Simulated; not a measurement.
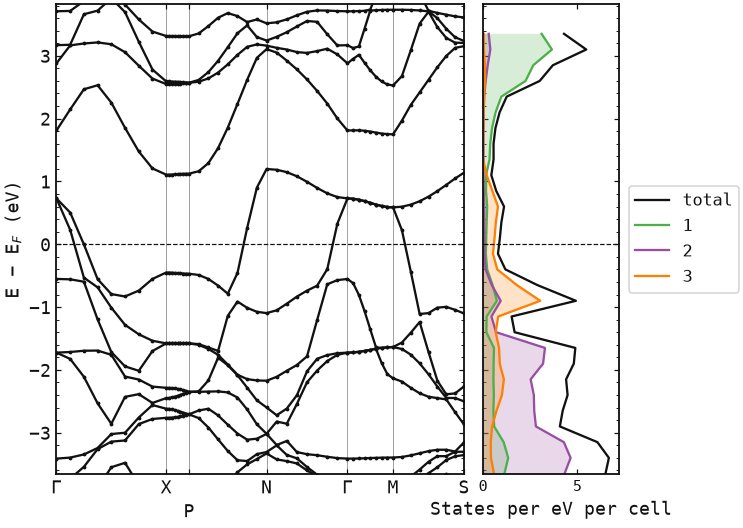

Band structure and density of states. Energies are counted from the Fermi level. The path runs straight from each named point to the next. The partial curves are projected on Löwdin-orthogonalised atomic shells.

Calculation on Y$_{2}$BiO$_{2}$, space group I4/mmm, 5 atoms in the cell.

Computed with an electronic-structure code: DFT with PBE, PAW plane waves, no spin polarisation, 9×9×5 k mesh, 420 eV cutoff, Fermi-Dirac smearing of 0.1 eV.

Assign each number in the legend. The candidates: Bi 6p, O 2p, Y 4d.

Answer. 1 is Y 4d; 2 is O 2p; 3 is Bi 6p.

Is there a gap at the Fermi level?

Answer. A metal: 2 bands cross the Fermi level along this path.

The structure was built from a prototype or by substitution, so it need not be a known phase. The electron count is odd and the run has no spin polarisation, so a magnetic state may lie lower. The atoms aren't at rest in this cell (largest force 3.4 eV/Å), so the relaxed material can differ. The cell is at −9 GPa in this functional. Spin-orbit coupling is left out, which matters for Bi.

The run behind this (5 atoms in its input) took 70 s (wall time) on one thread (processor not recorded). The program was a development build.
